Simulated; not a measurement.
# Phonons of TiO2 (Rutile, P4_2/mnm) against volume

Wanted: Grüneisen parameters and pressure coefficients of the modes of TiO2 (Rutile, P4_2/mnm).

Program: an electronic-structure code. Level of theory: DFT LDA, scalar-relativistic, plane waves, PAW; PAW set soft_1. Results are calculated unless marked as measured.

## 1. Starting point

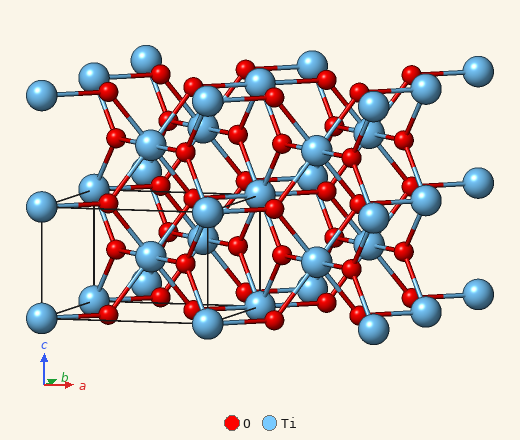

The starting structure, seen slightly off an axis (oxygen red, titanium blue). 2×2×2 cells are drawn. Some periodic images of atoms are drawn too.

## 2. Relaxation

Harmonic phonons are second derivatives at a point where the forces vanish, and they are wanted at zero stress, so atoms and cell are relaxed first.

The input, input.yaml:

```yaml
crystal:
  lattice:
    - [4.5922, 0.0, 0.0]
    - [0.0, 4.5922, 0.0]
    - [0.0, 0.0, 2.9574]
  atoms:
    - { symbol: O, position: [0.30496, 0.30496, 0.0] }
    - { symbol: O, position: [0.19504, 0.80496, 0.5] }
    - { symbol: O, position: [0.69504, 0.69504, 0.0] }
    - { symbol: O, position: [0.80496, 0.19504, 0.5] }
    - { symbol: Ti, position: [0.0, 0.0, 0.0] }
    - { symbol: Ti, position: [0.5, 0.5, 0.5] }
kpoints:
  mp_grid: { grid: [6, 6, 10] }
hamiltonian:
  xc: lda
  pseudopotentials: { kind: paw, paw: { folder: soft_1 }, xc_functional: pbe }
scf:
  occupations: { method: gaussian, width: 0.02 }
output:
  forces: true
  stress: true
  eigenvalues: true
relax:
  adjacent_minimum: "off"
  f_tol: 0.005
  max_steps: 80
  cell: { stress_tol: 0.05 }
```

Launch:

```sh
> dft run input.yaml --threads 8 --pin off --max-ram 16384MiB --backend cpu --events-out ev --progress --plain --runs-dir out
```

Numbers of over 12 decimals in the logs are rounded to 6 here.

Log:

```text
Engine: dft, aarch64-unknown-linux-gnu
Pseudopotentials: kind: paw
Pseudopotential: O, paw, valence charge 6, recommended cutoff 420 eV (normal), soft_1/O.paw
Pseudopotential: Ti, paw, valence charge 12, recommended cutoff 420 eV (normal), soft_1/Ti.paw
Functional definition: SPW92
  exchange = slater_x
  correlation = pw_c
Crystal: 6 atoms, lattice volume = 62.367 Å³
Basis set: ecut = 420 eV, 1217 PW (Γ)
Bands: 30, of which v1, the nominal top of the filled ones, is band 24 counted from 1 (23 counted from 0)
Symmetry: 16 space group operations
Space group: P42/mnm (ITA 136), of the structure as read, at distance tolerance 4.0e-5 Å
k-points: 60 of 360
Non-local potential: O, projectors of the file, l = 0: 2, l = 1: 2, l = 2: 1
Non-local potential: Ti, projectors of the file, l = 0: 3, l = 1: 2, l = 2: 3, l = 3: 1
PAW form: soft (Blöchl's): semilocal exchange-correlation on the pseudo side does not see the compensation charge
PAW frozen core: O, regenerated for the run's functional, and the local potential with it (the file was generated under x = pbe(κ = 0.804, μ = 0.219515), c = pbe(β = 0.066725))
PAW frozen core: Ti, regenerated for the run's functional, and the local potential with it (the file was generated under x = pbe(κ = 0.804, μ = 0.219515), c = pbe(β = 0.066725))
PAW one-centre angular grid: O, 110 points (default); XC on 64 Gauss nodes
PAW one-centre angular grid: Ti, 590 points (default); XC on 64 Gauss nodes
Initial density: superposition of atomic densities (chi_scale 0.1, normalization cell, long waves kept (reshape's long-wave potential 0.00 eV rms))
Initial wavefunctions: pseudopotential atomic-orbital guess
Functional: x = slater, c = lda
SCF iter   1: F=—  HF=-7130.627013 eV  |F-HF|=—  |Δ(HF+E_count)|=         —  Δρ=5.37e-2  dr2=1.66e0  ethr=3.10e-3  ⟨swp⟩=5.7  Hψ=6274  notcnv=0
preconditioner: auto → Resta (q_TF=auto, 2.612 Å⁻¹)  ε∞=8.8  [insulator: Δε(μ)=1.909 eV  Ē_g=9.503 eV  σ=0.020 eV  W_gap=1.00  n_scr=18 (ndim 8)  ℏωp=26.6 eV  f_vac=0.000  D(μ)=0.00/eV (n_scr^D=0)  ε∞_Penn≈8.8]
SCF iter   2: F=—  HF=-7130.474653 eV  |F-HF|=—  |Δ(HF+E_count)|=   1.52e-1  Δρ=3.09e-2  dr2=5.43e-1  ethr=3.10e-3  ⟨swp⟩=2.0  Hψ=2509  notcnv=0  defer=88
SCF iter   3: F=—  HF=-7130.371379 eV  |F-HF|=—  |Δ(HF+E_count)|=   1.03e-1  Δρ=5.38e-3  dr2=2.50e-2  ethr=1.13e-3  ⟨swp⟩=2.1  Hψ=2772  notcnv=0  defer=94
SCF iter   4: F=—  HF=-7130.366651 eV  |F-HF|=—  |Δ(HF+E_count)|=   4.73e-3  Δρ=1.83e-3  dr2=2.56e-3  ethr=5.20e-5  ⟨swp⟩=2.0  Hψ=2731  notcnv=0  defer=94
SCF iter   5: F=—  HF=-7130.366644 eV  |F-HF|=—  |Δ(HF+E_count)|=   7.57e-6  Δρ=4.04e-4  dr2=8.34e-5  ethr=5.33e-6  ⟨swp⟩=2.0  Hψ=2224  notcnv=0  defer=94
SCF iter   6: F=—  HF=-7130.366651 eV  |F-HF|=—  |Δ(HF+E_count)|=   7.49e-6  Δρ=9.64e-5  dr2=5.91e-6  ethr=1.74e-7  ⟨swp⟩=2.0  Hψ=2715  notcnv=0  defer=94
SCF iter   7: F=—  HF=-7130.366652 eV  |F-HF|=—  |Δ(HF+E_count)|=   5.09e-7  Δρ=2.35e-5  dr2=3.55e-7  ethr=1.23e-8  ⟨swp⟩=2.1  Hψ=2342  notcnv=0  defer=94
SCF iter   8: F=-7130.366652 eV  HF=-7130.366652 eV  |F-HF|=5.05e-10  |Δ(HF+E_count)|=   2.86e-8  Δρ=3.48e-6  dr2=5.59e-9  ethr=2.08e-10  ⟨swp⟩=8.3  Hψ=6720  notcnv=0
SCF 1 converged in 8 iterations: F = -7130.366652 eV  dr2 = 5.59e-9
  greatest PAW one-centre occupation: 0.998 electrons in one spin orbital (limit 2), on the Ti atom at site 4 (counted from 0), in its partial waves of l = 0
relax step   1: F+E_penalty+E_count = -7130.36665172 eV  Δ(F+E_penalty+E_count) = +0.000e0 eV  max|allowed force component| = 1.992e-2 eV/Å  Δτ_max = 0.0000 Å  P = -7.854 GPa  Ω = 62.367 Å³  (8 SCF iters, dr2 threshold 1.00e-7 eV, accepted)
Crystal: 6 atoms, lattice volume = 60.940 Å³
Basis set: ecut = 420 eV, 1177 PW (Γ)
Initial density: handed on by an earlier stage of this run
Initial wavefunctions: those handed on with the density
iter 1 solved again at ethr=1.97e-5 eV; its pass at ethr=3.10e-3 eV (dr2=9.44e-3 eV) is discarded
SCF iter   1: F=—  HF=-7130.421646 eV  |F-HF|=—  |Δ(HF+E_count)|=         —  Δρ=4.60e-3  dr2=9.99e-3  ethr=1.97e-5  ⟨swp⟩=1.0  Hψ=10011  notcnv=0
preconditioner: auto → Resta (q_TF=auto, 2.622 Å⁻¹)  ε∞=9.0  [insulator: Δε(μ)=1.868 eV  Ē_g=9.506 eV  σ=0.020 eV  W_gap=1.00  n_scr=18 (ndim 8)  ℏωp=26.9 eV  f_vac=0.004  D(μ)=0.00/eV (n_scr^D=0)  ε∞_Penn≈9.0]
SCF iter   2: F=—  HF=-7130.419426 eV  |F-HF|=—  |Δ(HF+E_count)|=   2.22e-3  Δρ=1.39e-3  dr2=1.25e-3  ethr=1.97e-5  ⟨swp⟩=2.0  Hψ=2932  notcnv=0
SCF iter   3: F=—  HF=-7130.419127 eV  |F-HF|=—  |Δ(HF+E_count)|=   2.99e-4  Δρ=4.75e-4  dr2=1.81e-4  ethr=2.59e-6  ⟨swp⟩=2.0  Hψ=2670  notcnv=0
SCF iter   4: F=—  HF=-7130.419081 eV  |F-HF|=—  |Δ(HF+E_count)|=   4.60e-5  Δρ=8.57e-5  dr2=4.59e-6  ethr=3.77e-7  ⟨swp⟩=2.7  Hψ=2790  notcnv=0
iter 5 did not close the SCF: its close was put off for the readings that it lacked (scf_convergence_deferred on its scf_iter line)
SCF iter   5: F=-7130.419082 eV  HF=-7130.419082 eV  |F-HF|=1.98e-8  |Δ(HF+E_count)|=   7.35e-7  Δρ=1.59e-5  dr2=1.76e-7  ethr=9.56e-9  ⟨swp⟩=2.3  Hψ=2746  notcnv=0
SCF iter   6: F=-7130.419082 eV  HF=-7130.419082 eV  |F-HF|=1.99e-9  |Δ(HF+E_count)|=   3.24e-8  Δρ=4.13e-6  dr2=7.96e-9  ethr=3.67e-10  ⟨swp⟩=1.0  Hψ=5280  notcnv=0
SCF 2 converged in 6 iterations: F = -7130.419082 eV  dr2 = 7.96e-9
  greatest PAW one-centre occupation: 0.998 electrons in one spin orbital (limit 2), on the Ti atom at site 5 (counted from 0), in its partial waves of l = 0
relax step   2: F+E_penalty+E_count = -7130.41908223 eV  Δ(F+E_penalty+E_count) = -5.243e-2 eV  max|allowed force component| = 2.168e-2 eV/Å  Δτ_max = 0.0060 Å  P = -2.148 GPa  Ω = 60.940 Å³  energy of the carried Pulay correction = +5.551e-3 eV  (6 SCF iters, dr2 threshold 6.00e-7 eV, accepted)
Crystal: 6 atoms, lattice volume = 60.390 Å³
Basis set: ecut = 420 eV, 1161 PW (Γ)
iter 1 solved again at ethr=4.71e-6 eV; its pass at ethr=3.10e-3 eV (dr2=2.26e-3 eV) is discarded
SCF iter   1: F=—  HF=-7130.425246 eV  |F-HF|=—  |Δ(HF+E_count)|=         —  Δρ=2.05e-3  dr2=2.04e-3  ethr=4.71e-6  ⟨swp⟩=2.4  Hψ=9632  notcnv=0
preconditioner: auto → Resta (q_TF=auto, 2.626 Å⁻¹)  ε∞=9.0  [insulator: Δε(μ)=1.882 eV  Ē_g=9.556 eV  σ=0.020 eV  W_gap=1.00  n_scr=18 (ndim 8)  ℏωp=27.0 eV  f_vac=0.004  D(μ)=0.00/eV (n_scr^D=0)  ε∞_Penn≈9.0]
SCF iter   2: F=—  HF=-7130.424819 eV  |F-HF|=—  |Δ(HF+E_count)|=   4.27e-4  Δρ=5.90e-4  dr2=2.19e-4  ethr=4.25e-6  ⟨swp⟩=2.1  Hψ=2424  notcnv=0
SCF iter   3: F=—  HF=-7130.424765 eV  |F-HF|=—  |Δ(HF+E_count)|=   5.38e-5  Δρ=1.95e-4  dr2=2.73e-5  ethr=4.57e-7  ⟨swp⟩=2.0  Hψ=2473  notcnv=0
SCF iter   4: F=—  HF=-7130.424759 eV  |F-HF|=—  |Δ(HF+E_count)|=   6.24e-6  Δρ=3.51e-5  dr2=6.65e-7  ethr=5.69e-8  ⟨swp⟩=2.4  Hψ=2693  notcnv=0
iter 5 did not close the SCF: its close was put off for the readings that it lacked (scf_convergence_deferred on its scf_iter line)
SCF iter   5: F=-7130.424759 eV  HF=-7130.424759 eV  |F-HF|=1.39e-8  |Δ(HF+E_count)|=   8.87e-8  Δρ=8.26e-6  dr2=5.22e-8  ethr=1.39e-9  ⟨swp⟩=2.8  Hψ=3172  notcnv=0
SCF iter   6: F=-7130.424759 eV  HF=-7130.424759 eV  |F-HF|=1.07e-10  |Δ(HF+E_count)|=   5.13e-9  Δρ=1.90e-6  dr2=2.58e-9  ethr=1.09e-10  ⟨swp⟩=2.0  Hψ=5172  notcnv=0
SCF 3 converged in 6 iterations: F = -7130.424759 eV  dr2 = 2.58e-9
relax step   3: F+E_penalty+E_count = -7130.42475897 eV  Δ(F+E_penalty+E_count) = -5.677e-3 eV  max|allowed force component| = 1.684e-2 eV/Å  Δτ_max = 0.0005 Å  P = +0.163 GPa  Ω = 60.390 Å³  energy of the carried Pulay correction = +7.722e-3 eV  (6 SCF iters, dr2 threshold 6.00e-7 eV, accepted)
[...]
relax step   4: F+E_penalty+E_count = -7130.42469200 eV  Δ(F+E_penalty+E_count) = +6.698e-5 eV  max|allowed force component| = 5.557e-3 eV/Å  Δτ_max = 0.0006 Å  P = +0.013 GPa  Ω = 60.420 Å³  energy of the carried Pulay correction = +7.605e-3 eV  (6 SCF iters, dr2 threshold 1.02e-7 eV, accepted)
[...]
relax step   5: F+E_penalty+E_count = -7130.42472101 eV  Δ(F+E_penalty+E_count) = -2.902e-5 eV  max|allowed force component| = 3.692e-5 eV/Å  Δτ_max = 0.0004 Å  P = -0.001 GPa  Ω = 60.415 Å³  energy of the carried Pulay correction = +7.624e-3 eV  (6 SCF iters, dr2 threshold 1.77e-8 eV, accepted)
[...]
relax step   6: F+E_penalty+E_count = -7130.41833102 eV  Δ(F+E_penalty+E_count) = +6.390e-3 eV  max|allowed force component| = 2.491e-4 eV/Å  Δτ_max = 0.0000 Å  P = -0.189 GPa  Ω = 60.415 Å³  stress off target by 2.21e-1 GPa  SCF on the basis re-selected at this cell (its energy is not comparable with the rows above)  (6 SCF iters)
[...]
relax step   7: F+E_penalty+E_count = -7130.41853015 eV  Δ(F+E_penalty+E_count) = -1.991e-4 eV  max|allowed force component| = 1.576e-6 eV/Å  Δτ_max = 0.0002 Å  P = -0.002 GPa  Ω = 60.371 Å³  energy of the carried Pulay correction = +1.729e-4 eV  (6 SCF iters, dr2 threshold 1.22e-7 eV, accepted)
iter 1 solved again at ethr=4.17e-8 eV; its pass at ethr=3.10e-3 eV (dr2=2.00e-5 eV) is discarded
SCF iter   1: F=—  HF=-7130.418319 eV  |F-HF|=—  |Δ(HF+E_count)|=         —  Δρ=8.38e-6  dr2=6.79e-9  ethr=4.17e-8  ⟨swp⟩=3.4  Hψ=11495  notcnv=0
preconditioner: auto → Resta (q_TF=auto, 2.626 Å⁻¹)  ε∞=9.0  [insulator: Δε(μ)=1.862 eV  Ē_g=9.547 eV  σ=0.020 eV  W_gap=1.00  n_scr=18 (ndim 8)  ℏωp=27.0 eV  f_vac=0.007  D(μ)=0.00/eV (n_scr^D=0)  ε∞_Penn≈9.0]
SCF iter   2: F=—  HF=-7130.418318 eV  |F-HF|=—  |Δ(HF+E_count)|=   8.86e-7  Δρ=3.88e-6  dr2=1.24e-9  ethr=1.41e-11  ⟨swp⟩=2.5  Hψ=3284  notcnv=0
SCF iter   3: F=—  HF=-7130.418318 eV  |F-HF|=—  |Δ(HF+E_count)|=  3.16e-10  Δρ=1.20e-6  dr2=1.26e-10  ethr=2.57e-12  ⟨swp⟩=1.0  Hψ=1800  notcnv=0
iter 4 did not close the SCF: its close was put off for the readings that it lacked (scf_convergence_deferred on its scf_iter line)
SCF iter   4: F=-7130.418318 eV  HF=-7130.418318 eV  |F-HF|=1.82e-12  |Δ(HF+E_count)|=  3.46e-11  Δρ=3.44e-8  dr2=1.11e-12  ethr=1.00e-12  ⟨swp⟩=1.0  Hψ=1800  notcnv=0
iter 5 did not close the SCF: its close was put off for the readings that it lacked (scf_convergence_deferred on its scf_iter line)
SCF iter   5: F=-7130.418318 eV  HF=-7130.418318 eV  |F-HF|=9.09e-13  |Δ(HF+E_count)|=    0.00e0  Δρ=1.09e-8  dr2=1.07e-13  ethr=1.00e-12  ⟨swp⟩=1.0  Hψ=1800  notcnv=0
iter 6 did not close the SCF: its close was put off for the readings that it lacked (scf_convergence_deferred on its scf_iter line)
SCF iter   6: F=-7130.418318 eV  HF=-7130.418318 eV  |F-HF|=9.09e-13  |Δ(HF+E_count)|=  9.09e-13  Δρ=3.04e-9  dr2=7.12e-15  ethr=1.00e-12  ⟨swp⟩=1.0  Hψ=1800  notcnv=0
iter 7 did not close the SCF: its close was put off for the readings that it lacked (scf_convergence_deferred on its scf_iter line)
SCF iter   7: F=-7130.418318 eV  HF=-7130.418318 eV  |F-HF|=0.00e0  |Δ(HF+E_count)|=  1.82e-12  Δρ=5.56e-10  dr2=1.95e-16  ethr=1.00e-12  ⟨swp⟩=1.0  Hψ=1800  notcnv=0
SCF iter   8: F=-7130.418318 eV  HF=-7130.418318 eV  |F-HF|=9.09e-13  |Δ(HF+E_count)|=  9.09e-13  Δρ=1.66e-10  dr2=1.25e-17  ethr=1.00e-12  ⟨swp⟩=1.0  Hψ=3840  notcnv=0
SCF 8 converged in 8 iterations: F = -7130.418318 eV  dr2 = 1.25e-17
relax step   8: F+E_penalty+E_count = -7130.41831846 eV  Δ(F+E_penalty+E_count) = +2.117e-4 eV  max|allowed force component| = 1.619e-5 eV/Å  Δτ_max = 0.0000 Å  P = -0.004 GPa  Ω = 60.371 Å³  stress off target by 4.55e-3 GPa  SCF on the basis re-selected at this cell (its energy is not comparable with the rows above)  (8 SCF iters)
basis re-selected at this cell: Δ(F+E_penalty+E_count) = +2.117e-4 eV, ΔP = -0.003 GPa vs the last step (what re-selecting the basis moved, of the pressure what is left beyond the Pulay correction that the steps carried, after the strain that the cell walked since its last selection, with what the two solves' SCF thresholds leave and, on support functions, any second-order correction that the steps lacked; it is no m [...]
SCF converged after 8 iterations
Free energy (F): -7130.418318 eV
Harris-Foulkes:  -7130.418318 eV  (|F-HF|=9.09e-13)
Internal energy: -7130.418318 eV  (E = F + TS)
E sigma→0 (E₀):  -7130.418318 eV
Fermi energy:    10.114724 eV
--- Per-component energies (eV) ---
  E_band       = -382.271968
  E_kinetic    = 1230.204325
  E_local      = -3144.930761  (includes V_loc(G=0)·N_el)
  E_nonlocal   = 340.281621
  E_hartree    = 1183.333561
  E_xc         = -513.811347
  E_vxc        = -654.709356  (∫ρ·V_xc dr)
  E_paw        = -2590.028338  (= ΣΔE_a)
  E_vpaw       = -519.788011  (= ΣTr[D̂ρ^β])
  E_aug_tail   = 0.003091  (compensation charges beyond the density's cutoff)
  E_ewald      = -3636.510058
  E_core_change = 1.039587  (= ΣΔE_core)
  E_smearing   = -0.000000  (= −TS)
  E_closure    = 0.000000  (closes the sum)
  Σ components = -7130.418318   (vs F -7130.418318, Δ=0.00e0)
--- Forces (eV/Å), atoms counted from 1 ---
  atom   1  O      0.00001619     0.00001619     0.00000000
  atom   2  O     -0.00001619     0.00001619     0.00000000
  atom   3  O     -0.00001619    -0.00001619     0.00000000
  atom   4  O      0.00001619    -0.00001619     0.00000000
  atom   5  Ti     0.00000000    -0.00000000     0.00000000
  atom   6  Ti    -0.00000000     0.00000000     0.00000000
  max |Σ_I F_I| component: 1.30e-18 eV/Å
--- Stress (GPa, compression-positive) ---
       -0.004547       0.000000       0.000000
        0.000000      -0.004547       0.000000
        0.000000       0.000000      -0.004010
  P = ⅓ Tr σ = -0.0044 GPa (-0.044 kbar)
--- Band table (eV; the first three rows and the last of 60) ---
  k-point 0: bands = [... 20 lower, 8.5053, 8.7254, 8.7254, 9.1838, 11.0456, 11.3268, 11.6316, 11.7470, ... 2 higher]
  k-point 1: bands = [... 20 lower, 8.0508, 8.5102, 8.5102, 9.1333, 11.3300, 11.4450, 11.5571, 11.8858, ... 2 higher]
  k-point 2: bands = [... 20 lower, 7.1786, 7.9689, 7.9689, 8.9031, 11.4446, 11.6726, 11.8531, 12.2213, ... 2 higher]
  k-point 59: bands = [... 20 lower, 7.8082, 7.8082, 8.5105, 8.5105, 11.8373, 11.8373, 12.4617, 12.4617, ... 2 higher]
--- Relaxed structure (6 steps of the walk, 6 accepted, 2 SCFs on fresh bases) ---
  F+E_penalty+E_count = -7130.41831846 eV   max|allowed force component| = 1.619e-5 eV/Å   (the final SCF, on the basis selected at the relaxed cell)
  cell:  # Å, volume = 60.3710 Å³
    - [4.548969, 0, 0.0]
    - [0, 4.548969, 0.0]
    - [0.0, 0.0, 2.917444]
  atoms:
    - { symbol: O, position: [0.303944, 0.303944, 0.0] }
    - { symbol: O, position: [0.196056, 0.803944, 0.5] }
    - { symbol: O, position: [0.696056, 0.696056, 0.0] }
    - { symbol: O, position: [0.803944, 0.196056, 0.5] }
    - { symbol: Ti, position: [0, 0, 0.0] }
    - { symbol: Ti, position: [0.5, 0.5, 0.5] }
```

Wall time 13 s (8 threads of Arm Neoverse N1, shared host); peak memory 0.48 GiB.

The steps of the relaxation:

```tsv
step	energy less that of the first step (eV)	largest force component (eV/Å)	pressure (GPa)	volume (Å³)
1	0.0000	0.0199	-7.85	62.37
2	-0.0524	0.0217	-2.15	60.94
3	-0.0581	0.0168	0.16	60.39
4	-0.0580	0.0056	0.01	60.42
5	-0.0581	0.0000	0.00	60.42
6*	-0.0517	0.0002	-0.19	60.42
7	-0.0519	0.0000	0.00	60.37
8*	-0.0517	0.0000	0.00	60.37
```

Relaxation steps marked * repeat the geometry before them on a plane-wave basis chosen anew for their cell, so energy and pressure can jump there.

Forces are held to the 16 operations that the run works with; a distortion that breaks them can't arise in this run.

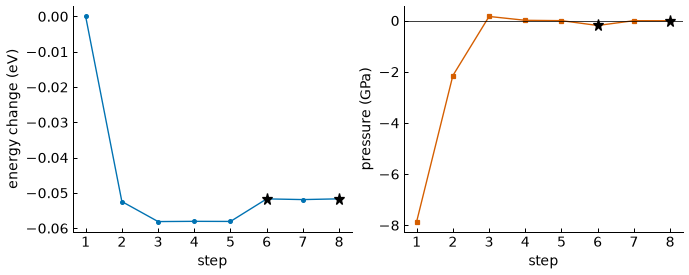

Energy and pressure along the relaxation. Stars mark steps on a basis chosen anew.

```tsv
conventional cell, symmetrised	before	after	change
a (Å)	4.592	4.549	-0.9 %
b (Å)	4.592	4.549	-0.9 %
c (Å)	2.957	2.917	-1.4 %
volume (Å³/atom)	10.39	10.06	-3.2 %
```

This step gave:

| Quantity | Value |
| --- | --- |
| pressure | -0.004368 GPa |
| gap on the k-mesh | 1.862 eV |
| volume per atom | 10.06 Å³ |

In this step the volume went from 10.39 to 10.06 Å³/atom.

## 3. Tight relaxation

Phonons need small forces and stress, so the relaxation is finished with tight tolerances on 8×8×12 k points.

input.yaml, the sections that differ from step 2:

```yaml
crystal:
  lattice:
    - [4.5489690115, 0.0, 0.0]
    - [0.0, 4.5489690115, 0.0]
    - [0.0, 0.0, 2.917444043]
  atoms:
    - { symbol: O, position: [0.30394424, 0.30394424, 0.0] }
    - { symbol: O, position: [0.19605576, 0.80394424, 0.5] }
    - { symbol: O, position: [0.69605576, 0.69605576, 0.0] }
    - { symbol: O, position: [0.80394424, 0.19605576, 0.5] }
    - { symbol: Ti, position: [0.0, 0.0, 0.0] }
    - { symbol: Ti, position: [0.5, 0.5, 0.5] }
kpoints:
  mp_grid: { grid: [8, 8, 12] }
scf:
  occupations: { method: fixed }
relax:
  adjacent_minimum: "off"
  f_tol: 0.001
  max_steps: 60
  cell: { stress_tol: 0.01 }
# hamiltonian, output: as in step 2
```

Log:

```text
[...]
Crystal: 6 atoms, lattice volume = 60.371 Å³
Basis set: ecut = 420 eV, 1161 PW (Γ)
Bands: 30, of which v1, the nominal top of the filled ones, is band 24 counted from 1 (23 counted from 0)
Symmetry: 16 space group operations
[...]
k-points: 105 of 768
[...]
cell:  # Å, volume = 60.3710 Å³
    - [4.5489690115, 0.0, 0.0]
    - [0.0, 4.5489690115, 0.0]
    - [0.0, 0.0, 2.917444043]
  atoms:
    - { symbol: O, position: [0.30394424, 0.30394424, 0.0] }
    - { symbol: O, position: [0.196056, 0.803944, 0.5] }
    - { symbol: O, position: [0.69605576, 0.69605576, 0.0] }
    - { symbol: O, position: [0.803944, 0.196056, 0.5] }
    - { symbol: Ti, position: [0.0, 0.0, 0.0] }
    - { symbol: Ti, position: [0.5, 0.5, 0.5] }
[key lines of the parts left out:]
SCF converged after 6 iterations
Free energy (F): -7130.418387 eV
Fermi energy:    9.183803 eV
P = ⅓ Tr σ = -0.0049 GPa (-0.049 kbar)
```

Elapsed: 5.9 s, on 8 threads; peak memory 0.51 GiB.

Little changed from the start: no atom moved by 0.005 Å and no cell edge by 0.1 %.

Numbers from this step:

| Item | Value |
| --- | --- |
| pressure | -0.004923 GPa |

The largest force component left is 0.0098 meV/Å and the pressure is -0.005 GPa, within the tolerances set. The cell now holds 10.06 Å³/atom.

(Part 1 of 3 ends here.)

[Logs are printed without paths, hosts, clocks, repeated set-up lines and the standing remarks that a program may print on its own settings, such as how far it seeks lower states.]

[Hosts, paths, dates, database ids (printed as entryN), source tags and the programs' standing remarks are cut or masked in the printed files.]
